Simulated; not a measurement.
P$_{2}$H$_{4}$: geometry relaxation

P$_{2}$H$_{4}$, SMILES PP, computed with MP2/6-31G, RHF.

The geometry comes from this level: PBE0-D4/def2-TZVP. Figures and captions count atoms from 1; the log counts them from 0 in places.

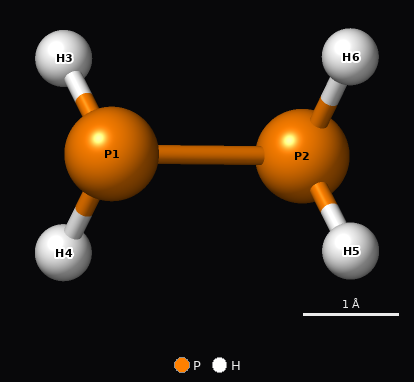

*The structure as given in the input (ball-and-stick view, seen on its broad side; atoms are numbered from 1 in the order of the input).*

Bond lengths as drawn: H–P 1.42 Å and P–P 2.23 Å.

Input file:
```yaml
crystal:
  periodic: [false, false, false]
  atoms:
    - {symbol: P, position_ang: [0.365100, -1.048800, -0.082300]}
    - {symbol: P, position_ang: [-0.365200, 1.049100, 0.078100]}
    - {symbol: H, position_ang: [-0.497000, -1.521600, 0.945000]}
    - {symbol: H, position_ang: [-0.572100, -1.392900, -1.094900]}
    - {symbol: H, position_ang: [0.502800, 1.524600, -0.942900]}
    - {symbol: H, position_ang: [0.566400, 1.389600, 1.097000]}
basis:
  gaussian:
    orbitals: 6-31G
correlation:
  method: mp2
  frozen_orbitals: {H: 0, P: 5}
relax:
  f_tol: 0.002
```

Hardware: 1 thread of Arm Neoverse V1, 24 GiB of memory available, shared host.

Launched with:
```bash
dft run job.yaml --threads 1 --pin off --max-ram 3480MiB --events-out events.jsonl --progress --plain --runs-dir runs
```

What the program printed:
```
The last accepted step is kept in runs//last_step.txt (removed where the run ends without a failure and the disk answers)
Functional definition: HF
  name "HF"
  exchange = exact_x
  correlation = 0
these checks for a lower state are left out or cut short: cluster_reference
432 factors; integrals over basis functions are off by at most 2.2e-4 eV
mean field evaluation 1: about -18602.4912 eV, gradient 1.0e1 eV
mean field evaluation 2: about -18602.4936 eV, gradient 1.0e1 eV
mean field evaluation 4: about -18603.0680 eV, gradient 4.8e-1 eV
mean field evaluation 8: about -18603.0705 eV, gradient 2.3e-6 eV
mean field -18603.07051195 eV, -683.6502317001 hartree, gradient 7.9e-7 eV, S^2 0.000000; 0 other end points of the search recorded, 0 dependent functions left out
10 core orbitals not correlated: weight in the atoms' cores, before any rotation towards them, 1.000 or more for the frozen orbitals, at most 0.000 for the correlated occupied ones
reference -18603.07051195 eV, -683.6502317001 hartree; 7, 7 occupied and 17, 17 virtual orbitals, 432 factors
second order -3.21477784 eV of doubles, -0.00000000 eV of singles
the calculation of the forces begins
relax step   1: F+E_penalty+E_count = -18606.28528979 eV  Δ(F+E_penalty+E_count) = +0.000e0 eV  max|allowed force component| = 1.537e0 eV/Å  Δτ_max = 0.0000 Å  (38 SCF iters, accepted)
these checks for a lower state are left out or cut short: starts, cluster_reference, orbital_swaps, neighbouring_geometries, increment
432 factors; integrals over basis functions are off by at most 2.2e-4 eV
mean field evaluation 16: about -18603.0825 eV, gradient 1.3e-5 eV
mean field -18603.08416540 eV, -683.6507334550 hartree, gradient 2.1e-6 eV, S^2 0.000000; 0 other end points of the search recorded, 0 dependent functions left out
10 core orbitals not correlated: weight in the atoms' cores, before any rotation towards them, 1.000 or more for the frozen orbitals, at most 0.000 for the correlated occupied ones
reference -18603.08416540 eV, -683.6507334550 hartree; 7, 7 occupied and 17, 17 virtual orbitals, 432 factors
second order -3.28778069 eV of doubles, -0.00000000 eV of singles
the calculation of the forces begins
relax step   2: F+E_penalty+E_count = -18606.37194609 eV  Δ(F+E_penalty+E_count) = -8.666e-2 eV  max|allowed force component| = 9.754e-1 eV/Å  Δτ_max = 0.1947 Å  (40 SCF iters, accepted)
these checks for a lower state are left out or cut short: starts, cluster_reference, orbital_swaps, neighbouring_geometries, increment
432 factors; integrals over basis functions are off by at most 2.3e-4 eV
mean field -18603.20094829 eV, -683.6550251472 hartree, gradient 2.6e-6 eV, S^2 0.000000; 0 other end points of the search recorded, 0 dependent functions left out
10 core orbitals not correlated: weight in the atoms' cores, before any rotation towards them, 1.000 or more for the frozen orbitals, at most 0.000 for the correlated occupied ones
reference -18603.20094829 eV, -683.6550251472 hartree; 7, 7 occupied and 17, 17 virtual orbitals, 432 factors
second order -3.29604288 eV of doubles, -0.00000000 eV of singles
the calculation of the forces begins
mean field evaluation 32: about -18603.2009 eV, gradient 2.6e-6 eV
relax step   3: F+E_penalty+E_count = -18606.49699117 eV  Δ(F+E_penalty+E_count) = -1.250e-1 eV  max|allowed force component| = 3.408e-1 eV/Å  Δτ_max = 0.0881 Å  (32 SCF iters, accepted)
these checks for a lower state are left out or cut short: starts, cluster_reference, orbital_swaps, neighbouring_geometries, increment
432 factors; integrals over basis functions are off by at most 2.3e-4 eV
mean field -18603.19269151 eV, -683.6547217160 hartree, gradient 2.7e-6 eV, S^2 0.000000; 0 other end points of the search recorded, 0 dependent functions left out
10 core orbitals not correlated: weight in the atoms' cores, before any rotation towards them, 1.000 or more for the frozen orbitals, at most 0.000 for the correlated occupied ones
reference -18603.19269151 eV, -683.6547217160 hartree; 7, 7 occupied and 17, 17 virtual orbitals, 432 factors
second order -3.31318667 eV of doubles, -0.00000000 eV of singles
the calculation of the forces begins
relax step   4: F+E_penalty+E_count = -18606.50587818 eV  Δ(F+E_penalty+E_count) = -8.887e-3 eV  max|allowed force component| = 5.551e-2 eV/Å  Δτ_max = 0.0170 Å  (32 SCF iters, accepted)
these checks for a lower state are left out or cut short: starts, cluster_reference, orbital_swaps, neighbouring_geometries, increment
432 factors; integrals over basis functions are off by at most 2.3e-4 eV
mean field -18603.18514969 eV, -683.6544445593 hartree, gradient 2.8e-6 eV, S^2 0.000000; 0 other end points of the search recorded, 0 dependent functions left out
10 core orbitals not correlated: weight in the atoms' cores, before any rotation towards them, 1.000 or more for the frozen orbitals, at most 0.000 for the correlated occupied ones
reference -18603.18514969 eV, -683.6544445593 hartree; 7, 7 occupied and 17, 17 virtual orbitals, 432 factors
second order -3.32076991 eV of doubles, -0.00000000 eV of singles
the calculation of the forces begins
relax step   5: F+E_penalty+E_count = -18606.50591960 eV  Δ(F+E_penalty+E_count) = -4.141e-5 eV  max|allowed force component| = 5.236e-2 eV/Å  Δτ_max = 0.0044 Å  (32 SCF iters, accepted)
these checks for a lower state are left out or cut short: starts, cluster_reference, orbital_swaps, neighbouring_geometries, increment
432 factors; integrals over basis functions are off by at most 2.3e-4 eV
mean field -18603.18825772 eV, -683.6545587772 hartree, gradient 2.8e-6 eV, S^2 0.000000; 0 other end points of the search recorded, 0 dependent functions left out
10 core orbitals not correlated: weight in the atoms' cores, before any rotation towards them, 1.000 or more for the frozen orbitals, at most 0.000 for the correlated occupied ones
reference -18603.18825772 eV, -683.6545587772 hartree; 7, 7 occupied and 17, 17 virtual orbitals, 432 factors
second order -3.31788425 eV of doubles, -0.00000000 eV of singles
the calculation of the forces begins
relax step   6: F+E_penalty+E_count = -18606.50614197 eV  Δ(F+E_penalty+E_count) = -2.224e-4 eV  max|allowed force component| = 2.489e-3 eV/Å  Δτ_max = 0.0023 Å  (33 SCF iters, accepted)
these checks for a lower state are left out or cut short: starts, cluster_reference, orbital_swaps, neighbouring_geometries, increment
432 factors; integrals over basis functions are off by at most 2.3e-4 eV
mean field evaluation 64: about -18603.1882 eV, gradient 7.8e-5 eV
mean field -18603.18820536 eV, -683.6545568531 hartree, gradient 2.8e-6 eV, S^2 0.000000; 0 other end points of the search recorded, 0 dependent functions left out
10 core orbitals not correlated: weight in the atoms' cores, before any rotation towards them, 1.000 or more for the frozen orbitals, at most 0.000 for the correlated occupied ones
reference -18603.18820536 eV, -683.6545568531 hartree; 7, 7 occupied and 17, 17 virtual orbitals, 432 factors
second order -3.31793750 eV of doubles, -0.00000000 eV of singles
the calculation of the forces begins
relax step   7: F+E_penalty+E_count = -18606.50614286 eV  Δ(F+E_penalty+E_count) = -8.908e-7 eV  max|allowed force component| = 4.162e-4 eV/Å  Δτ_max = 0.0008 Å  (33 SCF iters, accepted)
```

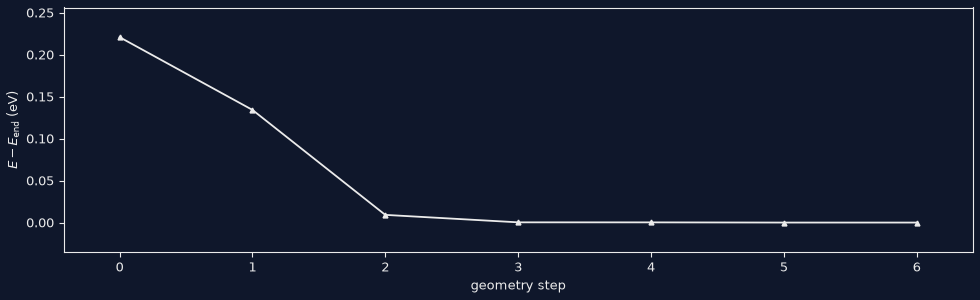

*Progress of the relaxation, step by step (the first geometry is step 0 here and step 1 in the log).*

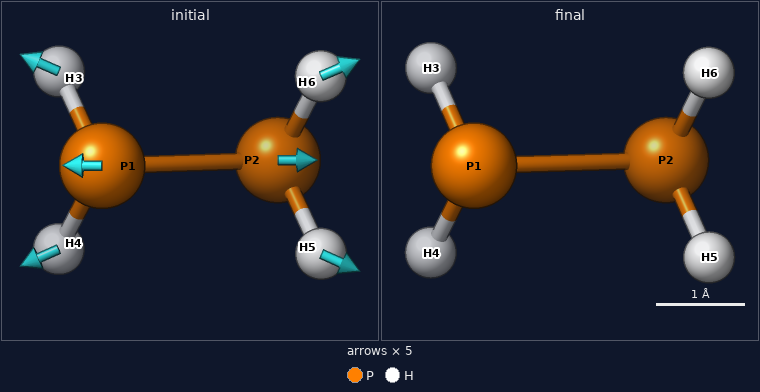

*Before (left) and after (right) the relaxation, at one scale (ball-and-stick view, seen on its broad side). The teal arrows give the displacements, magnified 5 times.*

The energy falls by 0.221 eV in 6 geometry steps. The largest force component goes from 1.5 to 0.00042 eV/Å. The largest moves after the best rigid fit, 0.10 Å, are those of H3, H4, H5 and H6. By element the largest moves are H 0.10 Å, P 0.09 Å. Distances before and after: P1–P2 2.227 → 2.390 Å, P1–H3 1.422 → 1.448 Å. Among the angles that change: H3–P1–H4 92.0° → 94.5°. (Atoms are counted from 1 in the order of the input.)

```
these checks for a lower state are left out or cut short: cluster_reference
432 factors; integrals over basis functions are off by at most 2.3e-4 eV
mean field -18603.18820536 eV, -683.6545568531 hartree, gradient 2.8e-6 eV, S^2 0.000000; 1 other end points of the search recorded, 0 dependent functions left out
10 core orbitals not correlated: weight in the atoms' cores, before any rotation towards them, 1.000 or more for the frozen orbitals, at most 0.000 for the correlated occupied ones
reference -18603.18820536 eV, -683.6545568531 hartree; 7, 7 occupied and 17, 17 virtual orbitals, 432 factors
second order -3.31793750 eV of doubles, -0.00000000 eV of singles
the calculation of the forces begins
Total energy: -18606.50614286 eV, -683.7764888072 hartree
Atom 0 at     0.346383    -1.140370    -0.087040 Å, force    -0.000089     0.000156    -0.000016 eV/Å
Atom 1 at    -0.346489     1.140571     0.083931 Å, force     0.000087    -0.000155    -0.000042 eV/Å
Atom 2 at    -0.510374    -1.615405     0.979884 Å, force    -0.000054    -0.000416    -0.000005 eV/Å
Atom 3 at    -0.587004    -1.480515    -1.141100 Å, force    -0.000062    -0.000002     0.000011 eV/Å
Atom 4 at     0.514950     1.617492    -0.978342 Å, force     0.000063     0.000002     0.000007 eV/Å
Atom 5 at     0.582534     1.478226     1.142667 Å, force     0.000056     0.000415     0.000045 eV/Å
Dipole moment:     0.000031    -0.000059     0.000908 e Å
Checks for a lower state left out: cluster_reference
```

Trajectory as extended XYZ (Å, eV, eV/Å), 7 frames, from step=1 to step=7:
```
6
Properties=species:S:1:pos:R:3:forces:R:3 step=1 energy=-18606.28529
P     0.3651   -1.0488   -0.0823    0.6093  -1.5368  -0.1224
P    -0.3652    1.0491    0.0781   -0.6109   1.5363   0.1179
H    -0.4970   -1.5216    0.9450   -0.1357  -0.3811   0.5053
H    -0.5721   -1.3929   -1.0949   -0.1732  -0.3151  -0.5376
H     0.5028    1.5246   -0.9429    0.1386   0.3827  -0.5036
H     0.5664    1.3896    1.0970    0.1719   0.3139   0.5403
6
Properties=species:S:1:pos:R:3:forces:R:3 step=2 energy=-18606.37195
P     0.2731   -1.1445   -0.0853    0.9750  -0.4587  -0.0628
P    -0.2733    1.1448    0.0813   -0.9754   0.4586   0.0627
H    -0.5179   -1.7114    0.9824   -0.1822   0.3505   0.0127
H    -0.5965   -1.5764   -1.1549   -0.1827   0.3508   0.0451
H     0.5239    1.7144   -0.9803    0.1839  -0.3527  -0.0132
H     0.5906    1.5732    1.1569    0.1813  -0.3485  -0.0445
6
Properties=species:S:1:pos:R:3:forces:R:3 step=3 energy=-18606.49699
P     0.3327   -1.1252   -0.0861    0.2274  -0.3407  -0.0303
P    -0.3328    1.1255    0.0820   -0.2276   0.3407   0.0293
H    -0.5100   -1.6241    0.9789   -0.0256   0.0553   0.0149
H    -0.5882   -1.4899   -1.1408   -0.0261   0.0574  -0.0053
H     0.5162    1.6268   -0.9769    0.0256  -0.0560  -0.0145
H     0.5821    1.4870    1.1429    0.0264  -0.0566   0.0059
6
Properties=species:S:1:pos:R:3:forces:R:3 step=4 energy=-18606.50588
P     0.3434   -1.1383   -0.0873    0.0555  -0.0398  -0.0043
P    -0.3435    1.1386    0.0832   -0.0555   0.0398   0.0046
H    -0.5093   -1.6166    0.9803   -0.0138   0.0051   0.0064
H    -0.5874   -1.4819   -1.1413   -0.0143   0.0059  -0.0049
H     0.5154    1.6189   -0.9784    0.0139  -0.0051  -0.0066
H     0.5815    1.4793    1.1433    0.0142  -0.0059   0.0047
6
Properties=species:S:1:pos:R:3:forces:R:3 step=5 energy=-18606.50592
P     0.3478   -1.1385   -0.0874   -0.0524  -0.0475  -0.0013
P    -0.3479    1.1388    0.0835    0.0523   0.0475   0.0013
H    -0.5103   -1.6149    0.9808    0.0267   0.0107  -0.0263
H    -0.5883   -1.4802   -1.1415    0.0290   0.0076   0.0256
H     0.5162    1.6173   -0.9789   -0.0272  -0.0109   0.0262
H     0.5825    1.4777    1.1435   -0.0285  -0.0074  -0.0255
6
Properties=species:S:1:pos:R:3:forces:R:3 step=6 energy=-18606.50614
P     0.3463   -1.1402   -0.0874    0.0004  -0.0025  -0.0001
P    -0.3464    1.1405    0.0835   -0.0004   0.0025   0.0003
H    -0.5097   -1.6153    0.9802    0.0001   0.0003  -0.0016
H    -0.5876   -1.4806   -1.1410    0.0003   0.0001   0.0015
H     0.5156    1.6176   -0.9783   -0.0002  -0.0003   0.0015
H     0.5819    1.4781    1.1430   -0.0002  -0.0001  -0.0016
6
Properties=species:S:1:pos:R:3:forces:R:3 step=7 energy=-18606.50614
P     0.3464   -1.1404   -0.0870   -0.0001   0.0002   0.0000
P    -0.3465    1.1406    0.0839    0.0001  -0.0002   0.0000
H    -0.5104   -1.6154    0.9799   -0.0001  -0.0004   0.0000
H    -0.5870   -1.4805   -1.1411   -0.0001   0.0000   0.0000
H     0.5150    1.6175   -0.9783    0.0001   0.0000   0.0000
H     0.5825    1.4782    1.1427    0.0001   0.0004   0.0000
```

Key numbers:

```json
{"quantity": "outcome", "value": "converged"}
{"quantity": "total energy", "value": "−683.776489 hartree"}
{"quantity": "SCF energy", "value": "−683.654557 hartree"}
{"quantity": "MP2 energy", "value": "−683.776489 hartree"}
{"quantity": "correlation energy", "value": "−0.121932 hartree"}
{"quantity": "basis functions", "value": "34"}
{"quantity": "largest force", "value": "0.000 eV/Å"}
{"quantity": "SCF solution under orbital rotations", "value": "stable"}
{"quantity": "wall time", "value": "3.9 s"}
{"quantity": "peak memory", "value": "0.084 GiB"}
```
